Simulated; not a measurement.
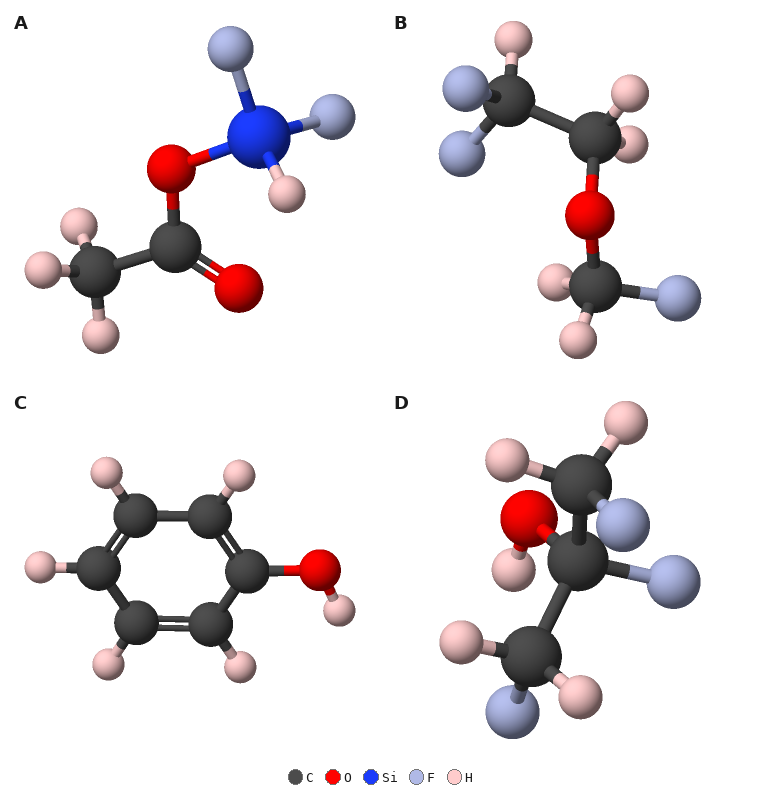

Source: calculation with the program.

```xyz
12
charge 0, multiplicity 1
F    -0.1467   -2.3957    0.9286
C     0.2233   -1.1154    1.2922
O     0.9086   -0.5068    0.2714
C     0.1231   -0.1017   -0.8231
C    -0.2381    1.3628   -0.7505
F    -0.9578    1.6241    0.3735
F     0.8737    2.1303   -0.7009
H     0.9085   -1.1900    2.1373
H    -0.6965   -0.5857    1.5580
H    -0.7950   -0.6922   -0.9051
H     0.7086   -0.2605   -1.7318
H    -0.8350    1.6754   -1.6155
```

Which panel shows the molecule in this file?

B. The file holds C3H5F3O, `FCOCC(F)F`.

Run times: 4 timed runs behind this needed 11 to 33 s of wall time each, on 2 to 4 threads of AMD EPYC 7R13 or Arm Neoverse V2, plus one NVIDIA H100 GPU for one of the runs. Shared hosts and GPUs; development build.
